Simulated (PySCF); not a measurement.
## Geometry relaxation, with input and output: SiH₄O

- system: SiH₄O
- method: RKS PBE0-D4/def2-TZVP, density fitting (PySCF 2.14.0)

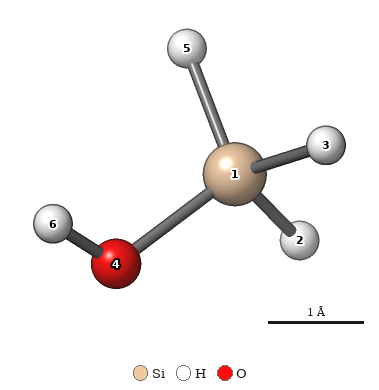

Fig. 1: The structure as given in the input (ball-and-stick view, seen at a tilt; atoms are numbered from 1 in the order of the input). Bond lengths as drawn: H–O 0.96 Å, H–Si 1.48 to 1.50 Å and O–Si 1.64 Å.

### Summary

```json
{"quantity": "outcome", "value": "converged"}
{"quantity": "total energy", "value": "−9986.2876 eV"}
{"quantity": "largest force (length of the vector) at the end", "value": "0.006 eV/Å"}
{"quantity": "hardware", "value": "4 threads of Intel Xeon, 31 GiB of memory available, shared host"}
{"quantity": "wall time", "value": "16 s (CPU time 52 s)"}
{"quantity": "peak memory", "value": "0.9 GiB"}
```

### Input file
```python
import json, numpy as np
from pyscf import gto, scf, dft, mp, cc
EV, BOHR = 27.211386245988, 0.529177210903
mol = gto.M(atom="""
Si -0.468203 0.632322 -0.583498
H -0.345988 1.630081 -1.668347
H -1.893067 0.443869 -0.206882
O 0.467822 1.138614 0.661653
H 0.017054 -0.693981 -1.103205
H 0.667008 0.485585 1.338518
""", basis="def2-tzvp", charge=0, spin=0, max_memory=7225, verbose=0)
def mean_field(mol, dm=None):
    mf = dft.RKS(mol, xc="pbe0").density_fit()
    mf.conv_tol = 1e-9; mf.grids.level = 4
    mf.kernel(dm0=dm)
    if not mf.converged: mf = mf.newton().run(mf.mo_coeff, mf.mo_occ)
    assert mf.converged
    return mf
def d4(mol):
    from pyscf.dispersion.dftd4 import DFTD4Dispersion
    real = gto.M(atom=[(mol.atom_pure_symbol(i), mol.atom_coord(i)) for i in range(6)], unit='B', charge=mol.charge, spin=None, basis='def2-svp', verbose=0)
    r = DFTD4Dispersion(real, xc="pbe0", atm=True).get_dispersion(grad=True); return r["energy"], r["gradient"]
def energy_and_gradient(mol, dm=None):
    mf = mean_field(mol, dm); e, g = d4(mol)
    return mf, (mf.e_tot + e) * EV, (mf.nuc_grad_method().kernel()[:6] + g) * EV / BOHR
out = {}
# rational-function steps on a BFGS-updated Hessian; the first Hessian (eV/A^2) comes from GFN2-xTB
H = np.load("h0.npy"); x = mol.atom_coords(unit="A").ravel(); dm = old = None; trust = 0.2; steps = []
for it in range(90):
    mol.set_geom_(x.reshape(-1, 3), unit="A"); mf, e, g = energy_and_gradient(mol, dm); g = g.ravel(); dm = mf.make_rdm1()
    print(f"relax step {it + 1}: E = {e:.6f} eV, largest force component {abs(g).max():.4f} eV/A", flush=True); steps.append([e, x.reshape(-1, 3).tolist(), (-g).reshape(-1, 3).tolist()])
    if abs(g).max() < 0.008: out['converged'] = True; break
    if old is not None:
        s, z = x - old[0], g - old[1]
        if s @ z > 1e-8: H = H + np.outer(z, z) / (s @ z) - np.outer(H @ s, H @ s) / (s @ H @ s)
        trust = max(0.03, trust / 2) if e > old[2] + 1e-4 else min(0.35, trust * 1.3)
    w, V = np.linalg.eigh(H); w = np.maximum(abs(w), 0.08); f = V.T @ g; M = np.diag(np.append(w, 0.0)); M[-1, :-1] = M[:-1, -1] = f
    dx = V @ (-f / (w - np.linalg.eigvalsh(M)[0])); big = np.linalg.norm(dx.reshape(-1, 3), axis=1).max(); dx *= min(1, trust / big)
    old = (x, g, e); x = x + dx
out.update(energy=e, forces=steps[-1][2], positions=steps[-1][1], steps=steps)
out['s2'] = mf.spin_square()[0]; out['nelec'] = mol.nelec
print(f"Total energy {out['energy']:.6f} eV, <S^2> {out['s2']:.4f}")
json.dump(out, open("out.json", "w"), default=float)
```

Launched with:
```bash
OMP_NUM_THREADS=4 python run.py
```

### Log
```
relax step 1: E = -9986.274762 eV, largest force component 0.5391 eV/A
relax step 2: E = -9986.284662 eV, largest force component 0.2136 eV/A
relax step 3: E = -9986.286369 eV, largest force component 0.0458 eV/A
relax step 4: E = -9986.286862 eV, largest force component 0.0435 eV/A
relax step 5: E = -9986.287445 eV, largest force component 0.0536 eV/A
relax step 6: E = -9986.287556 eV, largest force component 0.0490 eV/A
relax step 7: E = -9986.287556 eV, largest force component 0.0537 eV/A
relax step 8: E = -9986.287637 eV, largest force component 0.0050 eV/A
```

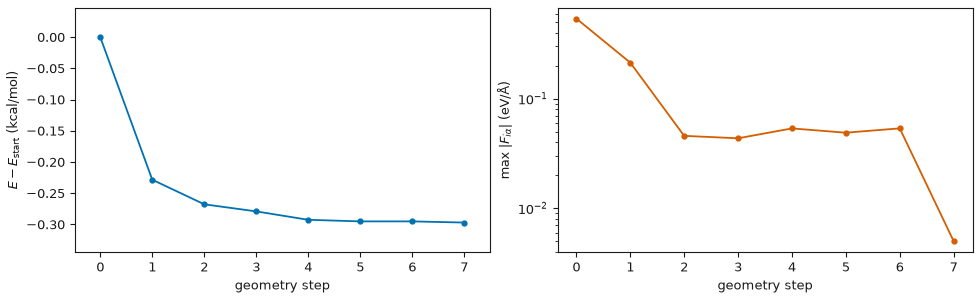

Fig. 2: Progress of the relaxation, step by step (the first geometry is step 0 here and step 1 in the log).

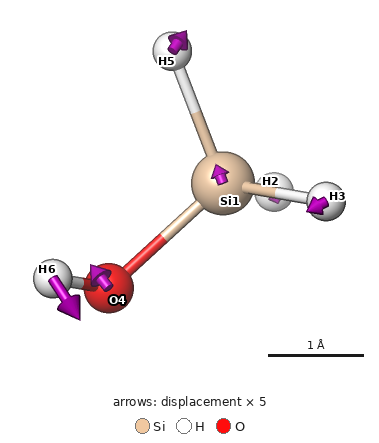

Fig. 3: The starting structure with the displacements as pink arrows, magnified 5 times (ball-and-stick view, seen at a tilt). The two geometries are laid on each other by the best rigid fit. H6 moves most after the best rigid fit: 0.11 Å. By element the largest moves are H 0.11 Å, O 0.07 Å, Si 0.04 Å. Among the contacts that change: Si1–H5 1.505 → 1.489 Å, Si1–O4 1.638 → 1.648 Å. Over 7 geometry steps the energy falls by 0.30 kcal/mol. The largest force component goes from 0.54 to 0.005 eV/Å. (Atoms are counted from 1 in the order of the input.)

```
Total energy -9986.287637 eV, <S^2> 0.0000
```

### Trajectory as extended XYZ (Å, eV, eV/Å), 8 frames, from step=1 to step=8
```
6
Properties=species:S:1:pos:R:3:forces:R:3 step=1 energy=-9986.27476
Si   -0.4682    0.6323   -0.5835    0.0176  -0.5391  -0.4771
H    -0.3460    1.6301   -1.6683   -0.0333   0.1047   0.0513
H    -1.8931    0.4439   -0.2069   -0.0414   0.0916   0.0599
O     0.4678    1.1386    0.6617    0.1484  -0.0295   0.3614
H     0.0171   -0.6940   -1.1032   -0.0716   0.1993   0.0923
H     0.6670    0.4856    1.3385   -0.0202   0.1737  -0.0882
6
Properties=species:S:1:pos:R:3:forces:R:3 step=2 energy=-9986.28466
Si   -0.4596    0.6011   -0.6052   -0.0778   0.2136   0.1119
H    -0.3542    1.6467   -1.6503    0.0061  -0.0490  -0.0132
H    -1.8863    0.4567   -0.1984    0.0283  -0.0378  -0.0266
O     0.4698    1.1325    0.6500    0.0233  -0.0656  -0.0254
H     0.0161   -0.7063   -1.1183    0.0322  -0.0852  -0.0519
H     0.6549    0.5131    1.3568   -0.0127   0.0244   0.0043
6
Properties=species:S:1:pos:R:3:forces:R:3 step=3 energy=-9986.28637
Si   -0.4615    0.6075   -0.6039    0.0122   0.0043   0.0225
H    -0.3564    1.6429   -1.6568   -0.0019   0.0013  -0.0027
H    -1.8848    0.4505   -0.1971   -0.0005  -0.0043   0.0007
O     0.4777    1.1318    0.6455    0.0133  -0.0458   0.0161
H     0.0139   -0.7037   -1.1263   -0.0017   0.0047  -0.0055
H     0.6460    0.5203    1.3643   -0.0221   0.0404  -0.0318
6
Properties=species:S:1:pos:R:3:forces:R:3 step=4 energy=-9986.28686
Si   -0.4617    0.6093   -0.6056    0.0101  -0.0202  -0.0205
H    -0.3668    1.6506   -1.6540   -0.0045   0.0018   0.0062
H    -1.8812    0.4436   -0.1889   -0.0011   0.0020   0.0058
O     0.4869    1.1281    0.6378    0.0182  -0.0410   0.0431
H     0.0117   -0.6972   -1.1437   -0.0043   0.0147   0.0048
H     0.6358    0.5251    1.3681   -0.0191   0.0435  -0.0398
6
Properties=species:S:1:pos:R:3:forces:R:3 step=5 energy=-9986.28744
Si   -0.4625    0.6121   -0.6105    0.0051  -0.0288  -0.0313
H    -0.3964    1.6702   -1.6449   -0.0041  -0.0043   0.0155
H    -1.8719    0.4248   -0.1670    0.0081   0.0058   0.0004
O     0.5044    1.1212    0.6226    0.0103  -0.0378   0.0536
H     0.0120   -0.6810   -1.1805   -0.0088   0.0224   0.0112
H     0.6178    0.5352    1.3730   -0.0110   0.0434  -0.0495
6
Properties=species:S:1:pos:R:3:forces:R:3 step=6 energy=-9986.28756
Si   -0.4638    0.6134   -0.6114    0.0030  -0.0091  -0.0252
H    -0.4134    1.6820   -1.6360   -0.0029  -0.0080   0.0140
H    -1.8681    0.4122   -0.1584    0.0039   0.0036   0.0006
O     0.5079    1.1193    0.6193   -0.0061   0.0363  -0.0449
H     0.0153   -0.6702   -1.1966   -0.0044   0.0115   0.0065
H     0.6167    0.5376    1.3707    0.0061  -0.0337   0.0490
6
Properties=species:S:1:pos:R:3:forces:R:3 step=7 energy=-9986.28756
Si   -0.4626    0.6127   -0.6152   -0.0052   0.0131   0.0230
H    -0.4183    1.6821   -1.6363    0.0001   0.0121  -0.0196
H    -1.8637    0.4106   -0.1549   -0.0086  -0.0014   0.0027
O     0.5128    1.1216    0.6115    0.0076  -0.0354   0.0537
H     0.0141   -0.6685   -1.2016    0.0101  -0.0220  -0.0120
H     0.6004    0.5537    1.3789   -0.0044   0.0343  -0.0478
6
Properties=species:S:1:pos:R:3:forces:R:3 step=8 energy=-9986.28764
Si   -0.4642    0.6142   -0.6134   -0.0006   0.0004  -0.0015
H    -0.4204    1.6845   -1.6357    0.0001  -0.0024   0.0027
H    -1.8661    0.4099   -0.1550    0.0015  -0.0003  -0.0011
O     0.5094    1.1224    0.6151   -0.0001   0.0039  -0.0050
H     0.0162   -0.6669   -1.2013   -0.0011   0.0021   0.0010
H     0.6083    0.5480    1.3747   -0.0002  -0.0030   0.0039
```
